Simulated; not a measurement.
**Ligand exchange: GaH(CH3)(NH2) + Si(CH3)(NH2)3 → GaH(NH2)2 + Si(CH3)2(NH2)2**

Species: GaH(CH3)(NH2), singlet; Si(CH3)(NH2)3, singlet; GaH(NH2)2, singlet; Si(CH3)2(NH2)2, singlet. The partners trade CH3 for NH2: Ga–CH3 and Si–NH2 bonds give way to Ga–NH2 and Si–CH3.

Shapes, held fixed at every level: PBE0-D4/def2-TZVP. Flexible molecules stand in one conformer, not always the lowest. Programs: an electronic-structure code. The zero-point and thermal change to 298 K, harmonic and unscaled (PBE0-D4/def2-TZVP), is -1.4 kJ/mol.

```csv
level,kind,ΔH(298 K) (kJ/mol),less CCSD(T)/def2-TZVPP
HF/def2-TZVPP,Hartree–Fock,+17.7,-1.6
SPW92/def2-TZVPP,LDA,+20.4,+1.1
B3LYP-D4/def2-TZVPP,global hybrid,+20.1,+0.8
r2SCAN0-D4/def2-TZVPP,global hybrid,+19.7,+0.4
B2PLYP/def2-TZVPP,double hybrid,+19.6,+0.3
CCSD/def2-SVP,coupled cluster or CI,+11.2,-8.1
CCSD/def2-TZVPP,coupled cluster or CI,+19.2,-0.1
CCSD(T)/def2-TZVPP,coupled cluster or CI,+19.3,0.0
```

The highest level, CCSD(T)/def2-TZVPP, gives ΔH(298 K) = +19.3 kJ/mol; the levels span +11.2 to +20.4. The column of differences is taken from that level and isn't an error. No measured value is set beside it here. Relativity is left out for Ga. Outer-core shells of Ga are correlated in most correlated rows, in sets that cover them unevenly.

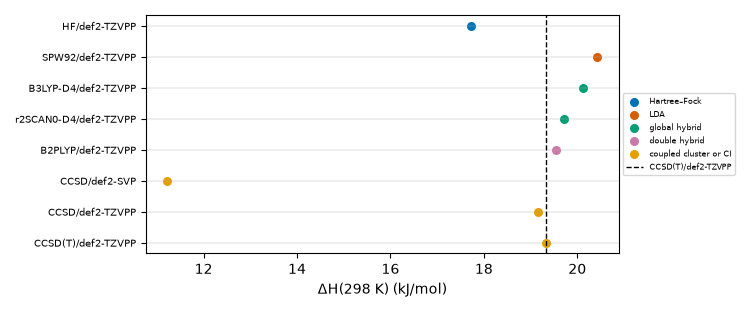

The values of the table, level by level.

Timing: 28 timed runs behind this (inputs of 8 to 15 atoms) took 0.86 s to 3 min of wall time each (median 4.3 s), on 2 to 4 threads of various AMD EPYC and Intel Xeon processors (where recorded), plus one NVIDIA H100 GPU for one of the runs. Some hosts and some GPUs were shared, so the times are rough. The program was a development build.
